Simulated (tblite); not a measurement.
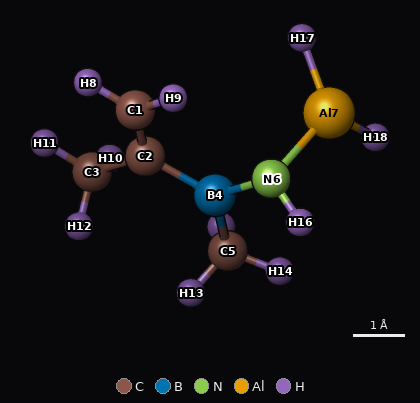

*The input geometry (ball-and-stick view, seen at a tilt; atoms are numbered from 1 in the order of the input). Sticks mark near contacts.*

Bond lengths as drawn: Al–H 1.59 to 1.60 Å, Al–N 1.92 Å, B–C 1.59 to 1.61 Å, B–N 1.52 Å, C–C 1.34 to 1.49 Å, C–H 1.08 to 1.12 Å and H–N 1.05 Å.

**Geometry relaxation, with input and output: C₄H₁₁AlBN**

System: C₄H₁₁AlBN, SMILES C=C(C)B(C)[NH][AlH2].
Method: GFN2-xTB geometry optimisation, gas phase (tblite 0.8.0).

It belongs to a series of runs on one base structure; here: H on B replaced by isopropenyl.

Log:
```
step      E/eV     max force
  0    -527.27169    2.144
  1    -527.48441    1.690
  2    -527.67866    1.008
  3    -527.72225    0.849
  4    -527.77127    0.491
  5    -527.78467    0.386
  6    -527.80015    0.312
  7    -527.81104    0.273
  8    -527.81787    0.266
  9    -527.82536    0.271
 10    -527.83230    0.296
 11    -527.84019    0.291
 12    -527.84819    0.368
 13    -527.85807    0.378
 14    -527.87109    0.304
 15    -527.88598    0.323
 16    -527.89973    0.346
 17    -527.91364    0.371
 18    -527.93125    0.431
 19    -527.95642    0.516
 20    -527.99124    0.574
 21    -528.02675    0.524
 22    -528.06727    0.581
 23    -528.10424    0.489
 24    -528.13192    0.439
 25    -528.15583    0.588
 26    -528.18316    0.486
 27    -528.21584    0.434
 28    -528.23484    0.344
 29    -528.25669    0.336
 30    -528.27810    0.435
 31    -528.29893    0.411
 32    -528.31315    0.283
 33    -528.32394    0.305
 34    -528.33585    0.214
 35    -528.35109    0.278
 36    -528.35821    0.232
 37    -528.36463    0.134
 38    -528.36729    0.123
 39    -528.36934    0.100
 40    -528.37152    0.105
 41    -528.37371    0.103
 42    -528.37534    0.104
 43    -528.37659    0.071
 44    -528.37760    0.066
 45    -528.37852    0.078
 46    -528.37938    0.068
 47    -528.38016    0.058
 48    -528.38083    0.054
 49    -528.38143    0.055
 50    -528.38197    0.055
 51    -528.38248    0.052
 52    -528.38298    0.056
 53    -528.38350    0.059
 54    -528.38408    0.057
 55    -528.38473    0.081
 56    -528.38547    0.089
 57    -528.38633    0.077
 58    -528.38730    0.081
 59    -528.38822    0.055
 60    -528.38885    0.043
 61    -528.38924    0.048
 62    -528.38953    0.049
 63    -528.38979    0.041
 64    -528.39001    0.028
 65    -528.39014    0.020
 66    -528.39021    0.021
 67    -528.39028    0.021
 68    -528.39038    0.021
 69    -528.39051    0.026
 70    -528.39065    0.035
 71    -528.39082    0.045
 72    -528.39104    0.051
 73    -528.39132    0.048
 74    -528.39165    0.039
 75    -528.39200    0.039
 76    -528.39236    0.038
 77    -528.39277    0.051
 78    -528.39325    0.056
 79    -528.39382    0.064
 80    -528.39445    0.059
 81    -528.39517    0.052
 82    -528.39586    0.052
 83    -528.39644    0.047
 84    -528.39692    0.047
 85    -528.39739    0.046
 86    -528.39774    0.099
 87    -528.39842    0.064
 88    -528.39906    0.054
 89    -528.40002    0.058
 90    -528.40087    0.093
 91    -528.40222    0.119
 92    -528.40440    0.119
 93    -528.40801    0.127
 94    -528.41273    0.195
 95    -528.41197    0.283
 96    -528.41945    0.213
 97    -528.42572    0.206
 98    -528.43922    0.210
 99    -528.44646    0.375
100    -528.46407    0.211
101    -528.47842    0.250
102    -528.48795    0.222
103    -528.49599    0.248
104    -528.50135    0.389
105    -528.51593    0.368
106    -528.53054    0.402
107    -528.54596    0.432
108    -528.55074    0.329
109    -528.56510    0.289
110    -528.57361    0.206
111    -528.58049    0.161
112    -528.58488    0.138
113    -528.58767    0.107
114    -528.58981    0.070
115    -528.59102    0.065
116    -528.59182    0.072
117    -528.59254    0.071
118    -528.59331    0.068
119    -528.59445    0.074
120    -528.59606    0.105
121    -528.59807    0.109
122    -528.60033    0.100
123    -528.60306    0.126
124    -528.60658    0.136
125    -528.61109    0.184
126    -528.61593    0.202
127    -528.62053    0.176
128    -528.62434    0.162
129    -528.62812    0.168
130    -528.63249    0.158
131    -528.63959    0.180
132    -528.64570    0.179
133    -528.65295    0.148
134    -528.65810    0.165
135    -528.66259    0.171
136    -528.66566    0.166
137    -528.66912    0.123
138    -528.67344    0.128
139    -528.67848    0.119
140    -528.68284    0.159
141    -528.68736    0.157
142    -528.69075    0.099
143    -528.69280    0.084
144    -528.69412    0.071
145    -528.69518    0.060
146    -528.69580    0.070
147    -528.69637    0.075
148    -528.69704    0.065
149    -528.69785    0.055
150    -528.69865    0.054
151    -528.69937    0.050
152    -528.69998    0.049
153    -528.70052    0.046
154    -528.70100    0.043
155    -528.70144    0.048
156    -528.70179    0.036
157    -528.70202    0.033
158    -528.70219    0.033
159    -528.70240    0.034
160    -528.70276    0.037
161    -528.70338    0.054
162    -528.70425    0.063
163    -528.70519    0.071
164    -528.70602    0.066
165    -528.70671    0.055
166    -528.70745    0.056
167    -528.70818    0.056
168    -528.70870    0.037
169    -528.70906    0.043
170    -528.70934    0.041
171    -528.70963    0.046
172    -528.70995    0.040
173    -528.71045    0.055
174    -528.71081    0.054
175    -528.71207    0.073
176    -528.71369    0.084
177    -528.71560    0.079
178    -528.71685    0.106
179    -528.71609    0.155
180    -528.71806    0.051
181    -528.71847    0.052
182    -528.71902    0.060
183    -528.71937    0.034
184    -528.71955    0.035
185    -528.71971    0.020
186    -528.71981    0.026
187    -528.71989    0.021
188    -528.71996    0.020
189    -528.72004    0.016
190    -528.72010    0.016
191    -528.72016    0.011
192    -528.72019    0.012
193    -528.72021    0.009
```

Trajectory as extended XYZ (Å, eV, eV/Å), 6 of the 194 frames kept, from step=0 to step=193:
```
18
Properties=species:S:1:pos:R:3:forces:R:3 step=0 energy=-527.27169
C    -0.7383    2.0361    0.1039   -0.3840   0.0340  -0.1330
C    -0.9071    0.7102    0.1093    1.0180   0.0100   0.2890
C    -2.1798    0.0841   -0.3596   -1.0210   0.0660  -0.1780
B     0.2701   -0.2262    0.6195    1.1950   0.4910   0.3160
C     0.0841   -1.8230    0.6351    0.0790   0.3440   0.2770
N     1.6012    0.3729    1.0542    0.0210  -1.5290  -1.1460
Al    2.7847    0.3591   -0.4577   -2.0860  -0.2740   0.4150
H    -1.5342    2.6954   -0.2437    0.2680  -0.0580   0.1080
H     0.1765    2.5055    0.4450   -0.1740  -0.1740  -0.1010
H    -1.9942   -0.5377   -1.2548   -0.1060   0.2020   0.5060
H    -2.9465    0.8549   -0.6371    0.6680  -0.5860   0.2260
H    -2.6264   -0.5530    0.4375    0.3680   0.3480  -0.6060
H    -0.7519   -2.0975    1.3170    0.6010  -0.0970  -0.6200
H     1.0189   -2.3192    0.9714   -0.7340   0.0850  -0.2320
H    -0.1478   -2.1602   -0.3985    0.0650   0.0780   0.8320
H     2.0256   -0.2460    1.7955   -0.4620   0.6330  -0.7300
H     2.5166    1.4110   -1.6216    0.4510  -0.1340   0.4920
H     3.3396   -1.0600   -0.9538    0.2350   0.5620   0.2850
18
Properties=species:S:1:pos:R:3:forces:R:3 step=39 energy=-528.36934
C    -0.4505    1.7957   -0.0634    0.0100   0.0630  -0.0020
C    -0.7875    0.5114    0.0047    0.0450   0.0110  -0.0200
C    -2.1581    0.0734   -0.4265    0.0070   0.0060  -0.0150
B     0.2460   -0.5538    0.5268   -0.0220  -0.0440  -0.0430
C    -0.2829   -1.9299    1.1152    0.0130  -0.0070   0.0310
N     1.6213   -0.2679    0.3444   -0.0110  -0.0080   0.0820
Al    2.6119    0.9267   -0.5929    0.0210  -0.0590   0.0060
H    -1.1154    2.5590   -0.4356   -0.0510   0.0610   0.0120
H     0.5168    2.1302    0.2891    0.0370   0.0430   0.0190
H    -2.0781   -0.6046   -1.2745   -0.0340  -0.0200  -0.0150
H    -2.7706    0.9266   -0.7101   -0.0260  -0.0160  -0.0390
H    -2.6554   -0.4621    0.3795    0.0010  -0.0040  -0.0010
H    -1.1775   -1.8116    1.7233    0.0320   0.0180   0.0100
H     0.4428   -2.4829    1.7057    0.0710  -0.0090  -0.0070
H    -0.5670   -2.5631    0.2748   -0.0010  -0.0600   0.0230
H     2.2471   -0.9666    0.7508   -0.0780  -0.0490  -0.0380
H     2.4171    2.4106   -0.9244    0.0240   0.0810  -0.0180
H     3.9312    0.3153   -1.1251   -0.0370  -0.0090   0.0140
18
Properties=species:S:1:pos:R:3:forces:R:3 step=77 energy=-528.39277
C    -0.4887    1.8034   -0.0338   -0.0040   0.0040  -0.0090
C    -0.7987    0.5090   -0.0344   -0.0260   0.0250  -0.0040
C    -2.1602    0.0634   -0.4968   -0.0050   0.0030   0.0090
B     0.2329   -0.5646    0.4770   -0.0140   0.0060  -0.0290
C    -0.2583   -1.9077    1.1668   -0.0240  -0.0130  -0.0130
N     1.6065   -0.3076    0.2586    0.0120   0.0070   0.0000
Al    2.6333    0.9276   -0.5802   -0.0090   0.0010   0.0200
H    -1.1787    2.5680   -0.3610    0.0180   0.0140  -0.0130
H     0.4698    2.1483    0.3377   -0.0030  -0.0110  -0.0020
H    -2.0727   -0.6640   -1.3033    0.0290   0.0040   0.0250
H    -2.7583    0.9023   -0.8485    0.0210   0.0060  -0.0020
H    -2.6895   -0.4175    0.3243    0.0090  -0.0200  -0.0030
H    -1.0677   -1.7339    1.8733    0.0170  -0.0070   0.0050
H     0.5332   -2.4395    1.6930   -0.0260  -0.0100  -0.0260
H    -0.6552   -2.5800    0.4054    0.0180  -0.0170   0.0450
H     2.2065   -1.0579    0.6075   -0.0040   0.0280   0.0080
H     2.5421    2.4594   -0.7163   -0.0180  -0.0040   0.0200
H     3.8951    0.2977   -1.2075    0.0100  -0.0140  -0.0310
18
Properties=species:S:1:pos:R:3:forces:R:3 step=116 energy=-528.59182
C    -0.2719    1.7043   -0.2562   -0.0040   0.0210   0.0230
C    -0.6692    0.4355   -0.1285    0.0100  -0.0290  -0.0120
C    -2.0101    0.0198   -0.6574    0.0030  -0.0080   0.0000
B     0.2773   -0.6493    0.5387    0.0000   0.0030  -0.0040
C    -0.2922   -1.9201    1.3020    0.0040   0.0350  -0.0060
N     1.6518   -0.4012    0.3686   -0.0290   0.0140   0.0120
Al    2.2463    1.1048   -0.4641    0.0110  -0.0030  -0.0350
H    -0.8838    2.4587   -0.7339    0.0580   0.0140   0.0410
H     0.6219    2.0792    0.2509   -0.0080  -0.0220   0.0290
H    -1.8954   -0.7262   -1.4419    0.0270  -0.0030  -0.0010
H    -2.5749    0.8639   -1.0515    0.0370  -0.0250  -0.0100
H    -2.5777   -0.4399    0.1504   -0.0220   0.0080  -0.0190
H    -0.7412   -1.6262    2.2492   -0.0330   0.0030   0.0140
H     0.4723   -2.6598    1.5267    0.0360  -0.0080   0.0160
H    -1.0709   -2.4215    0.7319   -0.0160   0.0110  -0.0090
H     2.2703   -1.0860    0.7914    0.0030  -0.0240  -0.0060
H     3.0735    2.1105    0.3869   -0.0400   0.0090  -0.0370
H     2.3652    1.1598   -2.0014   -0.0370   0.0030   0.0040
18
Properties=species:S:1:pos:R:3:forces:R:3 step=154 energy=-528.70100
C    -0.2383    1.7391    0.2079    0.0280   0.0300   0.0060
C    -0.5966    0.4548    0.0251    0.0060   0.0090   0.0020
C    -1.7246    0.1025   -0.8888    0.0090  -0.0070   0.0020
B     0.3039   -0.6955    0.6373   -0.0040   0.0070  -0.0380
C    -0.2697   -1.9246    1.4529   -0.0060   0.0120   0.0220
N     1.6461   -0.4924    0.2826    0.0290   0.0310   0.0060
Al    1.8652    1.0318   -0.7216    0.0020   0.0190   0.0050
H    -0.7940    2.5633   -0.2212   -0.0130   0.0020  -0.0150
H     0.4564    2.0071    0.9989    0.0060  -0.0030   0.0210
H    -1.4429   -0.7373   -1.5207   -0.0050   0.0040  -0.0310
H    -2.0193    0.9435   -1.5139   -0.0120   0.0030   0.0190
H    -2.5809   -0.2063   -0.2884    0.0030  -0.0270  -0.0050
H    -0.8282   -1.5892    2.3247    0.0030  -0.0160   0.0200
H     0.5029   -2.6092    1.7950   -0.0140  -0.0040   0.0110
H    -0.9683   -2.4941    0.8432   -0.0040  -0.0160  -0.0080
H     2.3222   -1.1802    0.5993   -0.0190  -0.0070  -0.0100
H     2.7623    2.1859   -0.2082   -0.0110  -0.0220  -0.0080
H     1.5952    0.9069   -2.2420    0.0020  -0.0140   0.0010
18
Properties=species:S:1:pos:R:3:forces:R:3 step=193 energy=-528.72021
C    -0.2304    1.7476    0.2725    0.0020   0.0030  -0.0020
C    -0.5912    0.4692    0.0512    0.0050   0.0020   0.0030
C    -1.6589    0.1375   -0.9365    0.0000  -0.0040   0.0000
B     0.2916   -0.6991    0.6571    0.0010  -0.0080   0.0020
C    -0.2886   -1.8958    1.5183    0.0000  -0.0010   0.0040
N     1.6286   -0.5290    0.2666   -0.0030  -0.0010  -0.0010
Al    1.8014    0.9757   -0.7752    0.0030   0.0000   0.0070
H    -0.7779    2.5825   -0.1468   -0.0010   0.0070  -0.0030
H     0.4492    1.9918    1.0832   -0.0010   0.0030   0.0010
H    -1.1924   -0.3529   -1.7936   -0.0020   0.0010   0.0030
H    -2.1889    1.0233   -1.2827    0.0010  -0.0010   0.0000
H    -2.3679   -0.5646   -0.5013   -0.0010  -0.0040  -0.0030
H    -0.8879   -1.5334    2.3517    0.0050  -0.0030  -0.0070
H     0.4844   -2.5449    1.9237   -0.0060   0.0020  -0.0010
H    -0.9474   -2.5155    0.9115    0.0030   0.0040   0.0020
H     2.2986   -1.2269    0.5726   -0.0040   0.0000  -0.0040
H     2.7234    2.1354   -0.3356   -0.0020   0.0000   0.0000
H     1.4457    0.8054   -2.2752   -0.0010   0.0000  -0.0030
```

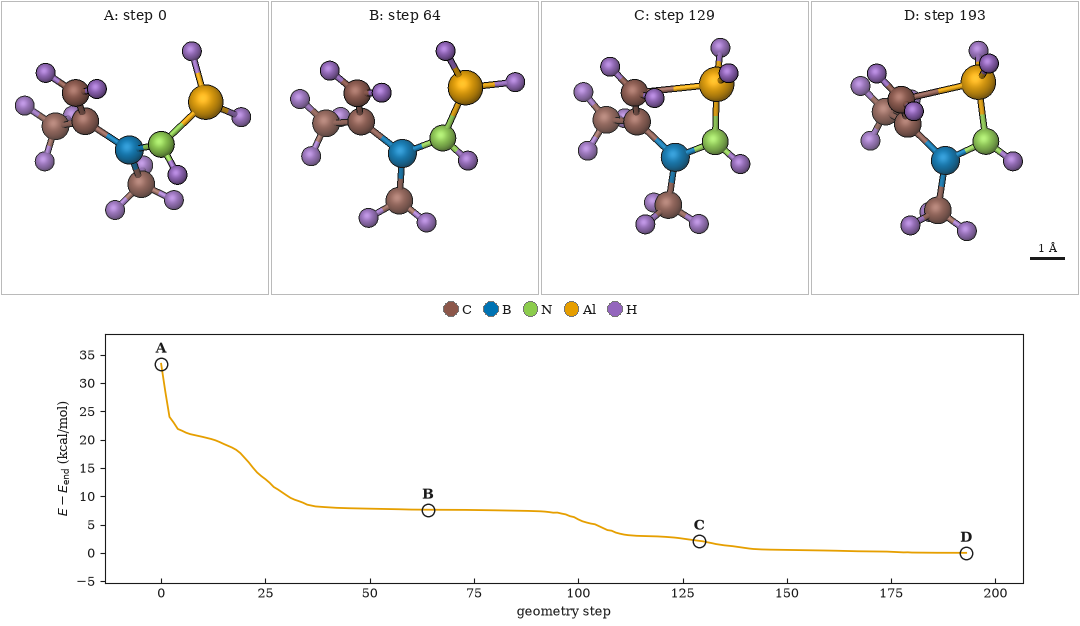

*Frames of the relaxation (ball-and-stick view, seen at a tilt) above the curves, on which the letters mark them (steps are counted from 0).*

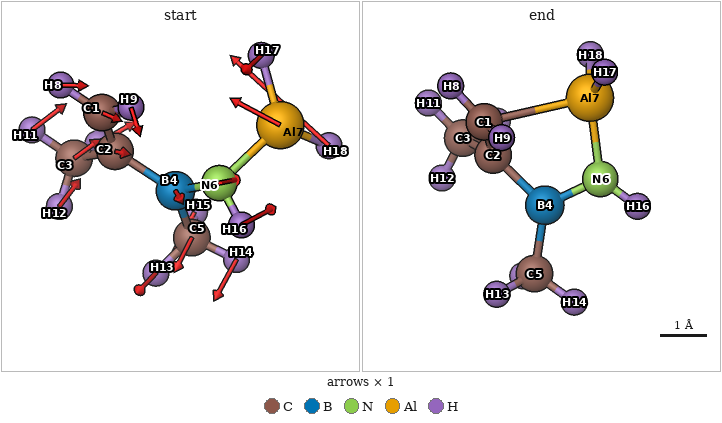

*Before (left) and after (right) the relaxation, at one scale (ball-and-stick view, seen at a tilt). The red arrows give the displacements, at true length.*

H18 moves most after the best rigid fit: 2.98 Å. By element the largest moves are H 2.98 Å, Al 1.29 Å, N 1.10 Å, C 1.02 Å, B 0.43 Å. Among the contacts that change: C1–Al7 3.942 → 2.413 Å, B4–N6 1.523 → 1.403 Å, N6–Al7 1.920 → 1.838 Å, Al7–H18 1.602 → 1.551 Å. Among the angles that change: Al7–N6–H16 107.5° → 132.2°, C2–B4–N6 120.5° → 109.6°, B4–N6–H16 108.7° → 117.5°. The energy falls by 33.4 kcal/mol in 193 geometry steps. Largest force component: 2.1 eV/Å at the start, 0.008 eV/Å at the end. (Atoms are counted from 1 in the order of the input.)

This output came from the following input.

The input:
```
{"job": {"kind": "relax", "xc": "GFN2-xTB", "basis": "xTB"}, "charge": 0, "multiplicity": 1}
C     -0.738300     2.036100     0.103900
C     -0.907100     0.710200     0.109300
C     -2.179800     0.084100    -0.359600
B      0.270100    -0.226200     0.619500
C      0.084100    -1.823000     0.635100
N      1.601200     0.372900     1.054200
Al     2.784700     0.359100    -0.457700
H     -1.534200     2.695400    -0.243700
H      0.176500     2.505500     0.445000
H     -1.994200    -0.537700    -1.254800
H     -2.946500     0.854900    -0.637100
H     -2.626400    -0.553000     0.437500
H     -0.751900    -2.097500     1.317000
H      1.018900    -2.319200     0.971400
H     -0.147800    -2.160200    -0.398500
H      2.025600    -0.246000     1.795500
H      2.516600     1.411000    -1.621600
H      3.339600    -1.060000    -0.953800
```

The first line tells a small driver script what to run in tblite; the rest is the geometry in Å.

Run as:
```bash
OMP_NUM_THREADS=1 python <driver script> task.json out
```

Summary:

- outcome: converged
- total energy: −528.7202 eV
- hardware: 1 CPU thread, shared host
- wall time: 2.3 s
- peak memory: 0.18 GiB

Hardware used: one thread of Arm Neoverse N1. The machine was shared with other jobs.
